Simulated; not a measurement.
# Functionals, potentials and the resistivity of YSn3 (Pm-3m)

Wanted: the spread of λ and resistivity of YSn3 (Pm-3m) over levels of theory.

Method: DFT PBEsol, scalar-relativistic, plane waves, PAW, in the first sound run; inputs show where later runs differ.

## (1) Starting point

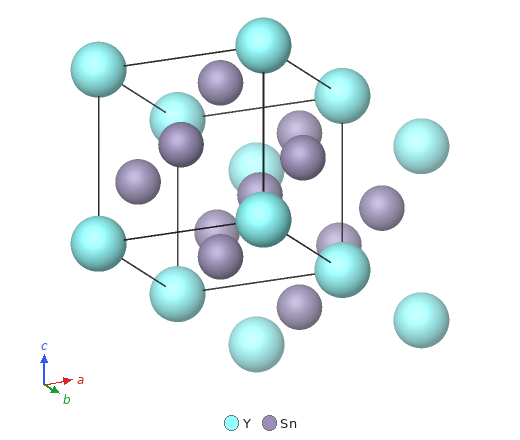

The starting structure, seen from a free direction (yttrium light teal, tin purple). 1×2×1 cells are drawn. Some periodic images of atoms are drawn too.

## (2) Relaxation

Lattice constant and positions set the bands and the force constants, so the cell is relaxed first.

The input, input.yaml:

```yaml
crystal:
  lattice:
    - [4.666, 0.0, 0.0]
    - [0.0, 4.666, 0.0]
    - [0.0, 0.0, 4.666]
  atoms:
    - { symbol: "Y", position: [0.0, 0.0, 0.0] }
    - { symbol: Sn, position: [0.0, 0.5, 0.5] }
    - { symbol: Sn, position: [0.5, 0.0, 0.5] }
    - { symbol: Sn, position: [0.5, 0.5, 0.0] }
kpoints:
  mp_grid: { grid: [6, 6, 6] }
hamiltonian:
  xc: pbesol
scf:
  occupations: { method: gaussian, width: 0.1 }
output:
  forces: true
  stress: true
  eigenvalues: true
relax:
  adjacent_minimum: "off"
  f_tol: 0.005
  max_steps: 80
  cell: { stress_tol: 0.05 }
```

On the command line:

```bash
$ dft run input.yaml --threads 16 --pin off --max-ram 122880MiB --backend cuda --events-out ev --progress --plain --runs-dir out
```

Numbers of over 12 decimals in the logs are rounded to 6 here.

The program printed:

```text
[the first part of the log is left out]
  E_aug_tail   = 0.000002  (compensation charges beyond the density's cutoff)
  E_ewald      = -5009.402988
  E_core_change = 1.003292  (= ΣΔE_core)
  E_smearing   = -0.011346  (= −TS)
  E_closure    = -0.000000  (closes the sum)
  Σ components = -21646.417602   (vs F -21646.417602, Δ=0.00e0)
--- Forces (eV/Å), atoms counted from 1 ---
  atom   1  Y      0.00000000     0.00000000    -0.00000000
  atom   2  Sn     0.00000000    -0.00000000     0.00000000
  atom   3  Sn     0.00000000     0.00000000     0.00000000
  atom   4  Sn     0.00000000     0.00000000     0.00000000
  max |Σ_I F_I| component: 1.63e-27 eV/Å
--- Stress (GPa, compression-positive) ---
       -0.009046       0.000000      -0.000000
        0.000000      -0.009046      -0.000000
       -0.000000      -0.000000      -0.009046
  P = ⅓ Tr σ = -0.0090 GPa (-0.090 kbar)
--- Band table (eV; the first three rows and the last of 20) ---
  k-point 0: bands = ["-30.7550", "-10.8011", "-10.8011", "-10.8011", "-9.2153", "-9.2153", "-9.2153", "-9.2149", "-9.0757", "-9.0757", "-9.0265", "-9.0265", "-9.0254", "-9.0254", "-9.0254", "-8.9188", "-8.9188", "-8.9188", "-8.9003", "1.2959", "7.0706", "7.0706", "9.1870", "9.1870", "9.1870", "13.6188", "13.6188", "13.6188", "13.6474", "14.2462", "14.2462", "14.2462"]
  k-point 1: bands = ["-30.7548", "-10.8139", "-10.8059", "-10.8059", "-9.2127", "-9.2004", "-9.1957", "-9.1957", "-9.0728", "-9.0651", "-9.0351", "-9.0279", "-9.0261", "-9.0195", "-9.0195", "-8.9389", "-8.9389", "-8.9188", "-8.9096", "1.5033", "6.0960", "7.2139", "9.2657", "9.2657", "9.9827", "12.3861", "12.7893", "12.7893", "13.6518", "14.1951", "14.6502", "15.3833"]
  k-point 2: bands = ["-30.7544", "-10.8390", "-10.8155", "-10.8155", "-9.2074", "-9.1642", "-9.1424", "-9.1424", "-9.0689", "-9.0575", "-9.0393", "-9.0331", "-9.0243", "-9.0108", "-9.0108", "-8.9901", "-8.9901", "-8.9337", "-8.9188", "2.0984", "4.6218", "7.5877", "9.4264", "9.4264", "10.9035", "11.2100", "12.1766", "12.1766", "13.7215", "14.2506", "14.6731", "15.3074"]
  k-point 19: bands = ["-30.7530", "-10.8232", "-10.8232", "-10.8232", "-9.1526", "-9.1526", "-9.1526", "-9.1117", "-9.1117", "-9.1117", "-9.1110", "-9.0412", "-9.0412", "-9.0412", "-8.9988", "-8.9988", "-8.9181", "-8.9181", "-8.9181", "5.0298", "5.0298", "5.0298", "7.1563", "8.5898", "8.5898", "8.5898", "13.0664", "14.7510", "14.7510", "15.6092", "15.6092", "15.6092"]
--- Relaxed structure (3 steps of the walk, 3 accepted, 1 SCFs on fresh bases) ---
  F+E_penalty+E_count = -21646.41760168 eV   max|allowed force component| = 1.515e-27 eV/Å   (the final SCF, on the basis selected at the relaxed cell)
  cell:  # Å, volume = 100.5092 Å³
    - [4.649454, 0, 0]
    - [0, 4.649454, 0.0]
    - [0, 0.0, 4.649454]
  atoms:
    - { symbol: Y, position: [0, 0, 0] }
    - { symbol: Sn, position: [0, 0.5, 0.5] }
    - { symbol: Sn, position: [0.5, 0, 0.5] }
    - { symbol: Sn, position: [0.5, 0.5, 0] }
```

It took 2.6 s on 1 × NVIDIA GB200 with 16 threads of Arm Neoverse V2, shared host; peak memory 1.1 GiB.

The steps of the relaxation:

```tsv
step	energy less that of the first step (eV)	largest force component (eV/Å)	pressure (GPa)	volume (Å³)
1	0.0000	0.0000	-0.67	101.59
2	-0.0019	0.0000	0.40	99.88
3	-0.0025	0.0000	-0.01	100.51
4	-0.0023	0.0000	-0.01	100.51
```

The log counts 1 steps on a newly chosen plane-wave basis, not all of them marked here; energy and pressure can jump at such steps.

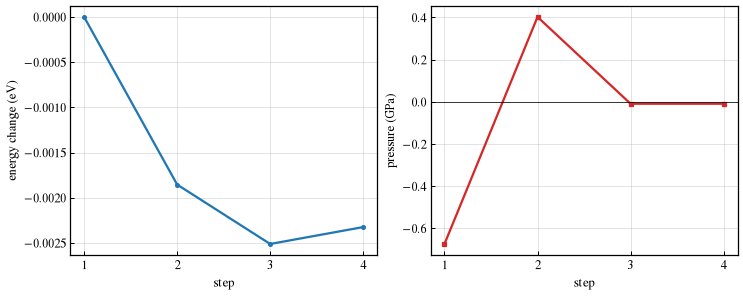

Energy and pressure along the relaxation.

```tsv
conventional cell, symmetrised	before	after	change
a (Å)	4.666	4.649	-0.4 %
b (Å)	4.666	4.649	-0.4 %
c (Å)	4.666	4.649	-0.4 %
volume (Å³/atom)	25.40	25.13	-1.1 %
```

Final coordinates:

```xyz
4
Lattice="4.6495 0.0000 0.0000 0.0000 4.6495 0.0000 0.0000 0.0000 4.6495" Properties=species:S:1:pos:R:3 pbc="T T T"
Y     0.0000    0.0000    0.0000
Sn    0.0000    2.3247    2.3247
Sn    2.3247    0.0000    2.3247
Sn    2.3247    2.3247    0.0000
```

Numbers from this step:

```
pressure          : -0.009046 GPa
volume per atom   : 25.13 Å³/atom
metallic on mesh  : yes
gap on the k-mesh : 0 eV
```

The largest force is now zero by symmetry and the largest stress component 0.0090 GPa.

## (3) Relaxing tightly for phonons (LDA, PAW)

The cell is relaxed at this level, with tight thresholds.

This step: DFT LDA, scalar-relativistic, plane waves, PAW.

The input, input.yaml:

```yaml
crystal:
  lattice:
    - [4.6494539088, 0.0, 0.0]
    - [0.0, 4.6494539088, 0.0]
    - [0.0, 0.0, 4.6494539088]
  atoms:
    - { symbol: "Y", position: [0.0, 0.0, 0.0] }
    - { symbol: Sn, position: [0.0, 0.5, 0.5] }
    - { symbol: Sn, position: [0.5, 0.0, 0.5] }
    - { symbol: Sn, position: [0.5, 0.5, 0.0] }
kpoints:
  mp_grid: { grid: [6, 6, 6] }
hamiltonian:
  xc: lda
scf:
  occupations: { method: methfessel_paxton, width: 0.2 }
output:
  forces: true
  stress: true
  eigenvalues: true
relax:
  adjacent_minimum: "off"
  f_tol: 0.001
  max_steps: 60
  cell: { stress_tol: 0.01 }
```

The program printed:

```text
[the first part of the log is left out]
  E_aug_tail   = -0.000001  (compensation charges beyond the density's cutoff)
  E_ewald      = -5057.562354
  E_core_change = 1.604281  (= ΣΔE_core)
  E_smearing   = -0.001564  (= −TS)
  E_closure    = 0.000000  (closes the sum)
  Σ components = -21386.193601   (vs F -21386.193601, Δ=0.00e0)
[...]
--- Stress (GPa, compression-positive) ---
       -0.002729       0.000000       0.000000
        0.000000      -0.002729      -0.000000
        0.000000      -0.000000      -0.002729
  P = ⅓ Tr σ = -0.0027 GPa (-0.027 kbar)
--- Band table (eV; the first three rows and the last of 20) ---
[...]
--- Relaxed structure (4 steps of the walk, 4 accepted, 1 SCFs on fresh bases) ---
[...]
cell:  # Å, volume = 97.6652 Å³
    - [4.605181, 0, 0]
    - [0, 4.605181, 0.0]
    - [0, 0.0, 4.605181]
  atoms:
    - { symbol: Y, position: [0, 0, 0] }
    - { symbol: Sn, position: [0, 0.5, 0.5] }
    - { symbol: Sn, position: [0.5, 0, 0.5] }
    - { symbol: Sn, position: [0.5, 0.5, 0] }
```

The job ended after 2.9 s (1 × NVIDIA GB200 with 16 threads; peak memory 1.1 GiB).

Step by step:

```tsv
step	energy less that of the first step (eV)	largest force component (eV/Å)	pressure (GPa)	volume (Å³)
1	0.0000	0.0000	-1.85	100.51
2	-0.0108	0.0000	1.28	95.93
3	-0.0173	0.0000	-0.07	97.76
4	-0.0173	0.0000	0.00	97.67
5	-0.0169	0.0000	0.00	97.67
```

The log counts 1 steps on a newly chosen plane-wave basis, not all of them marked here; energy and pressure can jump at such steps.

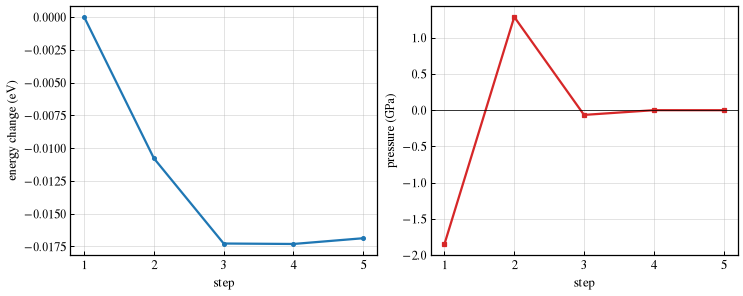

Energy and pressure along the relaxation.

```tsv
conventional cell, symmetrised	before	after	change
a (Å)	4.649	4.605	-1.0 %
b (Å)	4.649	4.605	-1.0 %
c (Å)	4.649	4.605	-1.0 %
volume (Å³/atom)	25.13	24.42	-2.8 %
```

The relaxed structure:

```xyz
4
Lattice="4.6052 0.0000 0.0000 0.0000 4.6052 0.0000 0.0000 0.0000 4.6052" Properties=species:S:1:pos:R:3 pbc="T T T"
Y     0.0000    0.0000    0.0000
Sn    0.0000    2.3026    2.3026
Sn    2.3026    0.0000    2.3026
Sn    2.3026    2.3026    0.0000
```

This step gave:

* pressure: -0.002729 GPa
* volume per atom: 24.42 Å³/atom

The largest force is now zero by symmetry and the largest stress component 0.0027 GPa, small enough for phonons.

## (4) Electron–phonon run: LDA at its own relaxed cell

The functional sets the lattice constant, the bands and the force constants.

The input, input.yaml:

```yaml
crystal:
  lattice:
    - [4.6051806529, 0.0, 0.0]
    - [0.0, 4.6051806529, 0.0]
    - [0.0, 0.0, 4.6051806529]
  atoms:
    - { symbol: "Y", position: [0.0, 0.0, 0.0] }
    - { symbol: Sn, position: [0.0, 0.5, 0.5] }
    - { symbol: Sn, position: [0.5, 0.0, 0.5] }
    - { symbol: Sn, position: [0.5, 0.5, 0.0] }
kpoints:
  mp_grid: { grid: [9, 9, 9] }
hamiltonian:
  xc: lda
scf:
  occupations: { method: methfessel_paxton, width: 0.2 }
output:
  eigenvalues: true
phonons:
  method: dfpt
  qmesh: [3, 3, 3]
  temperatures: { t_max: 1000, t_step: 50 }
  qpath:
    path:
      - [[0.0, 0.0, 0.0], [0.0, 0.5, 0.0], [0.5, 0.5, 0.0], [0.0, 0.0, 0.0], [0.5, 0.5, 0.5], [0.0, 0.5, 0.0]]
      - [[0.5, 0.5, 0.5], [0.5, 0.5, 0.0]]
    npoints: 6
  electrical_resistivity:
    mesh: [12, 12, 12]
    temperatures: [20.0, 50.0, 80.0, 100.0, 150.0, 200.0, 273.0, 300.0, 400.0, 500.0, 600.0, 800.0]
  superconductivity: { mesh: [12, 12, 12] }
```

The program printed:

```text
[...]
Crystal: 4 atoms, lattice volume = 97.665 Å³
Basis set: ecut = 420 eV, 1935 PW (Γ), exchange–correlation on 64×64×64 points (8 copies of the dense FFT grid, shifted against one another)
Bands: 32, of which v1, the nominal top of the filled ones, is band 27 counted from 1 (26 counted from 0)
Symmetry: 48 space group operations
k-points: 35 of 729
[...]
SCF iter   1: F=—  HF=-21386.216770 eV  |F-HF|=—  |Δ(HF+E_count)|=         —  Δρ=7.72e-3  dr2=3.46e-2  ethr=1.77e-3  ⟨swp⟩=5.6  Hψ=4383  notcnv=0
[...]
SCF iter   2: F=—  HF=-21386.208395 eV  |F-HF|=—  |Δ(HF+E_count)|=   8.38e-3  S|Δr|=    0.00e0  Δρ=3.86e-3  dr2=1.09e-2  ethr=6.52e-5  ⟨swp⟩=2.3  Hψ=2116  notcnv=0
[...]
SCF iter   9: F=-21386.205237 eV  HF=-21386.205237 eV  |F-HF|=3.64e-12  |Δ(HF+E_count)|=  3.64e-12  S|Δr|=    0.00e0  Δρ=3.93e-8  dr2=2.33e-12  ethr=1.00e-12  ⟨swp⟩=5.4  Hψ=4571  notcnv=0
SCF 1 converged in 9 iterations: F = -21386.205237 eV  dr2 = 2.33e-12
[...]
phonons: the bands overlap, so this run is a metal and interpolates without the dipole-dipole term. If the crystal is really an insulator or semiconductor, its LO-TO splitting is missing
[...]
NSCF: frozen V_eff on 35 k-points, pencils in batches of 32, up to order 128
[...]
NSCF: frozen V_eff on 35 k-points
[...]
DFPT response loops at q = (0, 0, 0) (fractional): preconditioner auto → Kerker (q_TF=auto, 2.464 Å⁻¹) (partly filled bands, converged f_vac=0.000); β = 1.00, the filter's whole step (`scf.mixing.beta` (0.50) is not read by the response loops under this deck's `scf.mixing.preconditioner`; to damp them name `kerker` or `kerker_dos`, under which they read `scf.mixing.beta`, and type it under 1.00, their step now; both keys bind the ground state too); Anderson in place of MSR1; while a model of the screening serves, it and β = 1 on shorter waves in the place of filter and β
[...]
SCF iter   1: F=—  HF=-21386.216770 eV  |F-HF|=—  |Δ(HF+E_count)|=         —  Δρ=7.72e-3  dr2=3.46e-2  ethr=1.77e-3  ⟨swp⟩=5.6  Hψ=4383  notcnv=0
[...]
SCF 2 converged in 9 iterations: F = -21386.205237 eV  dr2 = 2.34e-12
[...]
SCF converged after 9 iterations
[...]
--- Electrical resistivity: potentials and phonons of a 3×3×3 supercell ---
  scattering by harmonic phonons alone, with no dipole-dipole term; scattering by other electrons, impurities, surfaces and spin disorder is left out, and so is spin–orbit coupling
  the resistivity is that of a variational response, whose dependence on the energy is improved iteratively
  at the Fermi level of each mesh (of a tensor a third of its trace):
           mesh   spin    states/(eV spin)  plasma energy (eV)         λ      λ_tr    ħω_log (meV)
       12×12×12                     1.1682              7.5899    1.0990    1.1434           8.163
          6×6×6                     0.9736              6.5344    0.9362    0.9617           8.045
          3×3×3                     0.7408              3.7916    0.8227    0.9480           7.285
  resistivity on the deck's mesh, µΩ·cm:
     T (K)       trace/3  mesh converged            xx            yy            zz    lowest order   relaxation time
     20.00     3.1588e-1              no     3.1588e-1     3.1588e-1     3.1588e-1       4.3585e-1         3.0639e-1
     50.00      2.6925e0              no      2.6925e0      2.6925e0      2.6925e0        2.8735e0          2.5235e0
     80.00      5.4355e0              no      5.4355e0      5.4355e0      5.4355e0        5.5849e0          5.1417e0
    100.00      7.2126e0              no      7.2126e0      7.2126e0      7.2126e0        7.3546e0          6.8445e0
    150.00      1.1512e1              no      1.1512e1      1.1512e1      1.1512e1        1.1666e1          1.0962e1
    200.00      1.5712e1              no      1.5712e1      1.5712e1      1.5712e1        1.5901e1          1.4978e1
    273.00      2.1786e1              no      2.1786e1      2.1786e1      2.1786e1        2.2047e1          2.0780e1
    300.00      2.4026e1              no      2.4026e1      2.4026e1      2.4026e1        2.4320e1          2.2919e1
    400.00      3.2323e1              no      3.2323e1      3.2323e1      3.2323e1        3.2760e1          3.0837e1
    500.00      4.0638e1              no      4.0638e1      4.0638e1      4.0638e1        4.1253e1          3.8765e1
    600.00      4.8978e1              no      4.8978e1      4.8978e1      4.8978e1        4.9810e1          4.6720e1
    800.00      6.5744e1              no      6.5744e1      6.5744e1      6.5744e1        6.7130e1          6.2702e1
  mean free path at 20 K (of a tensor a third of its trace): 362 nm by what each carries, 278 by the Fermi surface alone
[...]
the resistivity times a path that all electrons share, by the Fermi surface of the deck's mesh alone (a third of the trace): 8.797e-16 Ω·m²
  not converged in the mesh (λ; λ_tr; the resistivity at 20 K by 20.84 %; the resistivity at 50 K by 15.25 %; the resistivity at 80 K by 15.31 %; the resistivity at 100 K by 15.97 %; the resistivity at 150 K by 17.53 %; the resistivity at 200 K by 18.28 %; the resistivity at 273 K by 18.40 %; the resistivity at 300 K by 18.42 %; the resistivity at 400 K by 17.93 %; the resistivity at 500 K by 17.34 %; the resistivity [...]
  vibrations of 27 cells: unjudged by the run; compare a larger repeat
  the changes of the potential over all sites missed a rigid shift's by 0.00 % (the site terms' by 0.01 %)
  at the force constants' own smearing the fine mesh and the k-points of their solves give squared frequencies that differ by 10.1 % of the larger at the most, at (0, 0.3333, 0.3333)
--- Superconductivity: potentials and phonons of a 3×3×3 supercell ---
           mesh         λ    ħω_log (meV)  μ* declared at (meV)
       12×12×12    1.0990           8.163                9.976
          6×6×6    0.9362           8.045                9.913
          3×3×3    0.8227           7.285                9.162
  λ by the species' shares of the modes' patterns: Y 0.3445, Sn 0.7545
  with the Fermi level up to 19.5 meV (the hardest mode) off, states and modes as they are: density of states 1.1645 to 2.1237 /eV of one spin and cell, λ 1.0926 to 1.2706
  transition temperature on the deck's mesh (K), isotropic and anisotropic, restricted to the Fermi surface (FSR) and over the full bandwidth (FBW), and the last with the density of states resolved in a narrower window:
        μ*   McMillan   Allen–Dynes      iso. FSR      iso. FBW    aniso. FSR    aniso. FBW  narrow window
      0.08      8.210         8.915         8.623         8.687         8.686         8.696          8.694
      0.10      7.566         8.154         7.776         7.829         7.840         7.846          7.844
      0.12      6.929         7.420         6.968         7.010         7.032         7.035          7.034
      0.13      6.614         7.063         6.579         6.616         6.643         6.645          6.644
      0.14      6.303         6.712         6.200         6.233         6.264         6.266          6.265
      0.16      5.689         6.030         5.474         5.499         5.538         5.539          5.538
      0.20      4.512         4.744         4.153         4.168         4.217         4.217          4.219
  isotope coefficients −∂ln Tc/∂ln M under μ* = 0.13, the force constants as they are, of the isotropic transitions restricted to the Fermi surface and over the full bandwidth: Y 0.201 and 0.203, Sn 0.249 and 0.252
  gaps at the Fermi level over the full bandwidth under μ* = 0.1, 1.961 K: 0.891 to 1.487 meV
[...]
not converged in the mesh (λ, the transition temperature): between neighbouring meshes, the two finest first, λ moves by 14.82 % and 12.12 % and the anisotropic transition temperature over the full bandwidth at μ* = 0.13 by 26.94 % and 30.97 %; converged means that the two finest part by at most 2.00 % and 5.00 %
  vibrations of 27 cells: unjudged by the run; compare a larger repeat
[...]
```

It took 32 s on 1 × NVIDIA GB200 with 16 threads; peak memory 4.4 GiB.

Reading the cycles: dr2 is the Hartree energy of the density residual (eV), the measure of convergence; HF is the Harris–Foulkes estimate of the energy, which meets the free energy F at convergence.

This step gave:

```yaml
zero_point_energy: 0.06788 eV/cell
share_of_imaginary_modes_in_the_plain_interpolation_between_solved_wavevectors: 0
highest_frequency_solved_or_plainly_interpolated: 154.5 cm⁻¹
debye_temperature_second_moment: 180 K
resistivity_at_300_k: 24.03 μΩ cm
coupling_constant_lambda: 1.099
density_of_states_at_the_fermi_level: 1.168 states/eV a spin and cell
log_mean_phonon_energy_omega_log: 8.163 meV
transport_coupling_constant_lambda_tr: 1.143, 1.143, 1.143 (xx, yy, zz)
drude_plasma_energy: 7.59, 7.59, 7.59 eV (xx, yy, zz)
resistivity_times_mean_free_path: 8.797, 8.797, 8.797 × 10⁻¹⁶ Ω m² (xx, yy, zz)
second_moment_phonon_energy_omega: 9.976 meV
```

Solved on the 3×3×3 mesh alone; all other wavevectors are interpolated. Phonon branches along the path, in cm⁻¹:

```tsv
point	branch 1	branch 2	branch 3	branch 4	branch 9	branch 10	branch 11	branch 12
Γ	0	0	0	77	99	154	154	154
X	60	60	62	62	109	112	132	132
M	47	52	52	70	112	118	139	139
Γ	0	0	0	77	99	154	154	154
R	36	36	36	50	116	154	154	154
X	60	60	62	62	109	112	132	132
jump to R	36	36	36	50	116	154	154	154
M	47	52	52	70	112	118	139	139
```

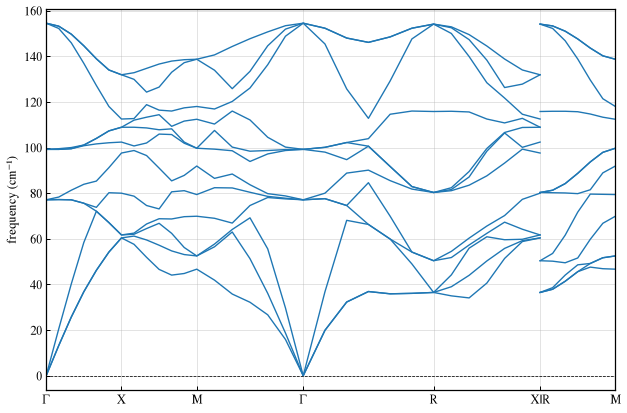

Phonon branches along the path.

The Eliashberg function α²F has structure finer than the step of the table below, so its rows give means over 1 meV, whole bins alone (the curve runs from 0.076 to 19.4 meV). Peaks (meV: height): α²F 4.9: 0.533, 8.3: 0.776, 12.4: 0.557, 13.2: 0.543, 14.1: 0.491, 14.5: 0.593, 17.6: 0.482; α²F tr 4.9: 0.686, 8.3: 0.822, 12.6: 0.451, 13.2: 0.453, 14.1: 0.470, 14.5: 0.579, 17.6: 0.423.

The Eliashberg function α²F by phonon energy; means over each step:

```tsv
phonon energy (meV)	α²F	α²F tr
1	0.00125	9.8e-4
2	0.00971	0.00766
3	0.0305	0.0247
4	0.0959	0.103
5	0.440	0.557
6	0.321	0.361
7	0.297	0.331
8	0.596	0.634
9	0.500	0.524
10	0.222	0.226
11	0.170	0.160
12	0.332	0.276
13	0.431	0.361
14	0.362	0.345
15	0.289	0.271
16	0.183	0.167
17	0.299	0.270
18	0.369	0.319
```

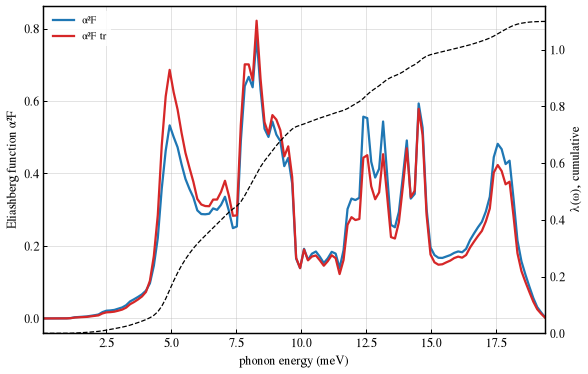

Eliashberg function α²F against phonon energy. The dashed line is the running λ.

Phonon-limited, linearised Boltzmann equation on a 12x12x12 mesh. The resistivity, along x by temperature:

```tsv
temperature (K)	resistivity, along x (μΩ cm)
20	0.316
50	2.69
80	5.44
100	7.21
150	11.5
200	15.7
273	21.8
300	24.0
400	32.3
500	40.6
600	49.0
800	65.7
```

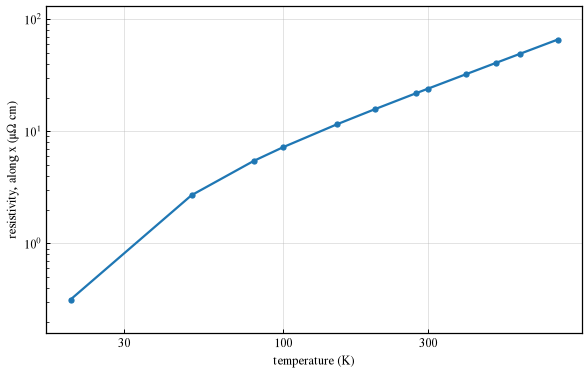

Resistivity, along x against temperature.

Resistivity, by row:

```tsv
T (K)	ρ_xx (μΩ cm)	ρ_yy	ρ_zz	ρ by Ziman's lowest order, mean	ρ by relaxation times, mean	within 2 % of the coarser mesh
20	0.3159	0.3159	0.3159	0.4358	0.3064	no
50	2.692	2.692	2.692	2.874	2.524	no
80	5.436	5.436	5.436	5.585	5.142	no
100	7.213	7.213	7.213	7.355	6.845	no
150	11.51	11.51	11.51	11.67	10.96	no
200	15.71	15.71	15.71	15.9	14.98	no
273	21.79	21.79	21.79	22.05	20.78	no
300	24.03	24.03	24.03	24.32	22.92	no
400	32.32	32.32	32.32	32.76	30.84	no
500	40.64	40.64	40.64	41.25	38.77	no
600	48.98	48.98	48.98	49.81	46.72	no
800	65.74	65.74	65.74	67.13	62.7	no
```

[end of part 1 of 4]

[Logs are printed without paths, hosts, clocks, repeated set-up lines and the standing remarks that a program may print on its own settings, such as how far it seeks lower states.]

[Hosts, paths, dates, database ids (printed as entryN), source tags and the programs' standing remarks are cut or masked in the printed files.]
